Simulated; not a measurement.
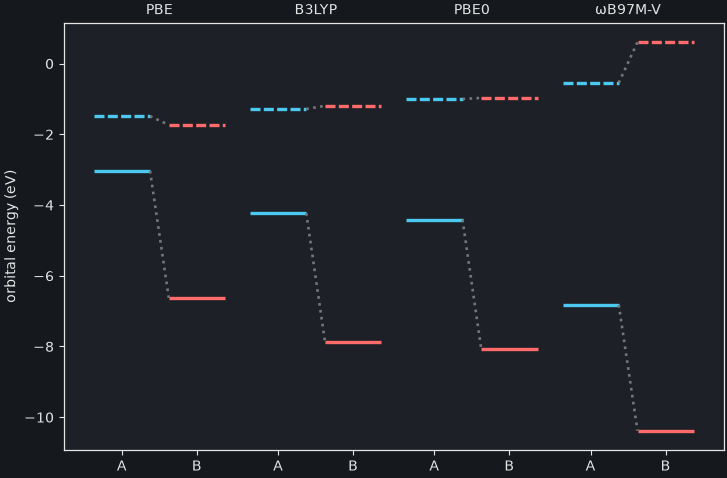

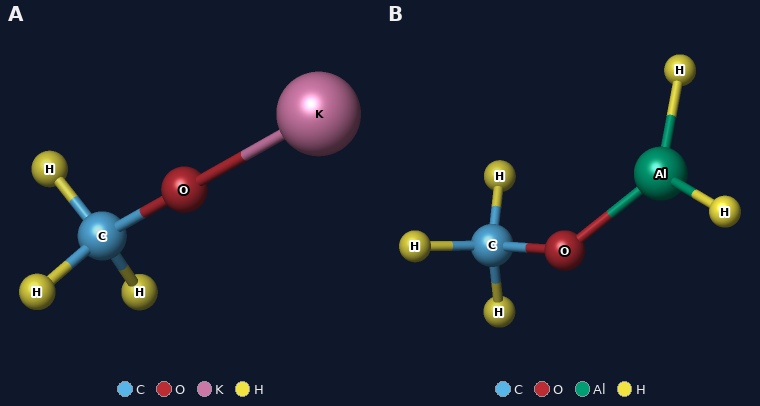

One change: A, CH₃KO (SMILES C[O][K]), becomes B, CH₅AlO (SMILES C[O][AlH2]). K on O is replaced by AlH₂. HOMO (solid) and LUMO (dashed) computed in def2-TZVPP at PBE0-D4/def2-TZVP geometries, both minima by their frequencies, gas phase. Empty levels above zero depend strongly on the basis.

What does the change do to HOMO and LUMO?

Answer. PBE: the HOMO falls by 3.59 eV, the LUMO falls by 0.25 eV, and the separation goes from 1.55 to 4.89 eV. B3LYP: the HOMO falls by 3.64 eV, the LUMO rises by 0.09 eV, and the separation goes from 2.94 to 6.68 eV. PBE0: the HOMO falls by 3.67 eV, the LUMO rises by 0.03 eV, and the separation goes from 3.41 to 7.11 eV. ωB97M-V: the HOMO falls by 3.56 eV, the LUMO rises by 1.15 eV, and the separation goes from 6.28 to 10.99 eV.

Do the functionals agree on the effect?

Answer. Not on every direction; the HOMO shift lies between −3.67 and −3.56 eV and the LUMO shift between −0.25 and 1.15 eV, while the separations themselves differ by up to 6.1 eV between functionals.
